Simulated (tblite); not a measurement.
## Run report: CH$_{3}$B$_{2}$I, energy and gradient calculation

CH$_{3}$B$_{2}$I, SMILES IB1BC1, computed with GFN1-xTB, R-SCC (tblite 0.8.0).

The geometry comes from this level: GFN2-xTB.

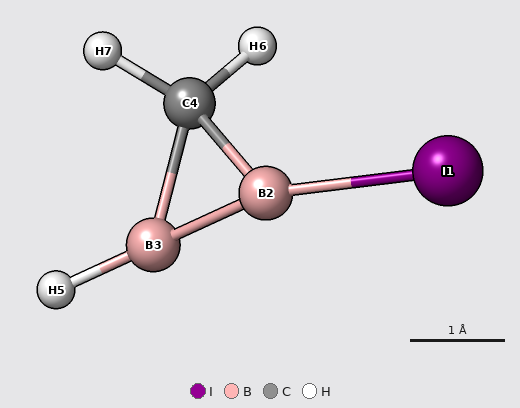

Figure 1. The structure as given in the input (ball-and-stick view, seen at a tilt; atoms are numbered from 1 in the order of the input). Bond lengths as drawn: B–B 1.53 Å, B–C 1.57 Å, B–H 1.16 Å, B–I 2.10 Å and C–H 1.09 Å.

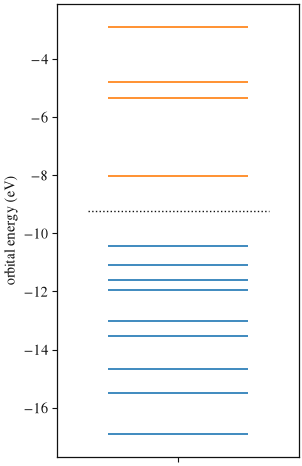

Figure 2. Orbital energies near the frontier; the dotted line parts filled from empty levels, and levels within 0.02 eV of each other stand side by side. Highest filled −10.44 eV, lowest empty −8.02 eV, 2.42 eV apart.

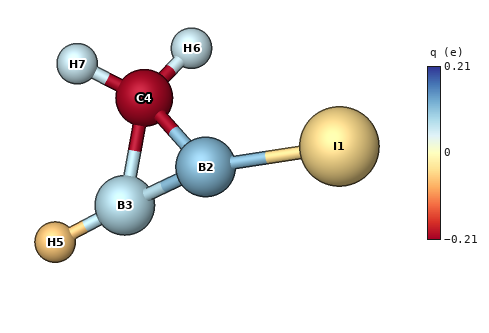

Figure 3. Mulliken charges, as the colour of each atom (ball-and-stick view, seen at a tilt; atoms are numbered from 1 in the order of the input). By element: I −0.04, B +0.07 to +0.11, C −0.20 and H −0.06 to +0.06 e.

The input that produced these results follows, with the program's output.

## The input (xtb_job.py)
```python
"""GFN1-xTB energy and gradient"""
import json
import numpy as np
from tblite.interface import Calculator

symbols = ["I", "B", "B", "C", "H", "H", "H"]
numbers = np.array([53, 5, 5, 6, 1, 1, 1])
positions = np.array([  # bohr
    [-4.480408, -2.976545, 0.898829],
    [-0.973020, -1.471700, -0.176859],
    [1.869525, -0.978349, -0.329266],
    [0.030935, 1.305064, 0.136419],
    [3.888811, -0.894729, -1.173728],
    [-1.053768, 2.156763, 1.656307],
    [0.717926, 2.859515, -1.011684],
])

calc = Calculator("GFN1-xTB", numbers, positions, charge=0, uhf=0)
calc.set("verbosity", 0)
calc.set("accuracy", 0.1)
result = calc.singlepoint()

print(f"E(total): {result.get('energy'):.8f} Eh")
eps = np.atleast_2d(result.get("orbital-energies")) * 27.211386
occ = np.atleast_2d(result.get("orbital-occupations"))
filled = occ.sum(axis=0) if eps.shape[0] == 1 else occ[0]
homo = np.nonzero(filled > 0.5)[0].max()
print("  MO   occupation   energy/eV")
for i in range(max(0, homo - 4), min(eps.shape[1], homo + 5)):
    print(f"{i + 1:4d} {filled[i]:10.4f} {eps[0, i]:12.4f}")
mu = result.get("dipole") * 2.541746
print(f"dipole: {np.linalg.norm(mu):.4f} D, components " + " ".join(f"{c:.4f}" for c in mu))
q = result.get("charges")
g = result.get("gradient")
print("atom     charge      dE/dx        dE/dy        dE/dz   (Eh/bohr)")
for i, s in enumerate(symbols):
    print(f"{s:<2}{i + 1:<3} {q[i]:9.4f} {g[i, 0]:12.7f} {g[i, 1]:12.7f} {g[i, 2]:12.7f}")
print(f"gradient norm {np.linalg.norm(g):.6f} Eh/bohr")
out = {k: np.asarray(result.get(k)).tolist() for k in ("energy", "gradient", "charges", "dipole", "orbital-energies", "orbital-occupations")}
out.update(symbols=symbols, positions=(positions * 0.529177210903).tolist())
json.dump(out, open("results.json", "w"))
```

Run as:
```bash
python xtb_job.py
```

## The program's output
```
E(total): -10.43178288 Eh
  MO   occupation   energy/eV
   6     2.0000     -13.0022
   7     2.0000     -11.9537
   8     2.0000     -11.6178
   9     2.0000     -11.0918
  10     2.0000     -10.4392
  11     0.0000      -8.0186
  12     0.0000      -5.3317
  13     0.0000      -4.8093
  14     0.0000      -2.9155
dipole: 1.1404 D, components -0.5140 0.9860 0.2528
atom     charge      dE/dx        dE/dy        dE/dz   (Eh/bohr)
I 1     -0.0443    0.0140186    0.0071620   -0.0043630
B 2      0.1108   -0.0055938    0.0091671    0.0091851
B 3      0.0748    0.0004363    0.0049273   -0.0083783
C 4     -0.2012   -0.0041569   -0.0188718   -0.0028662
H 5     -0.0593   -0.0044298   -0.0002186    0.0049147
H 6      0.0586   -0.0005990    0.0005425   -0.0009621
H 7      0.0606    0.0003245   -0.0027086    0.0024696
gradient norm 0.031651 Eh/bohr
```

## Key numbers

```json
{"quantity": "outcome", "value": "converged"}
{"quantity": "total energy", "value": "−10.431783 hartree"}
{"quantity": "basis functions", "value": "27"}
{"quantity": "largest force", "value": "1.005 eV/Å"}
{"quantity": "HOMO", "value": "−10.44 eV"}
{"quantity": "LUMO", "value": "−8.02 eV"}
{"quantity": "dipole moment", "value": "1.14 D"}
{"quantity": "hardware", "value": "1 thread of Intel Xeon @ 2.70GHz, 189 GiB of memory available, shared host"}
{"quantity": "peak memory", "value": "0.068 GiB"}
```

Timing: the tblite run behind this (7 atoms in its input) took 0.25 s on one thread of Intel Xeon at 2.7 GHz. The machine was shared with other jobs, which can slow a run.
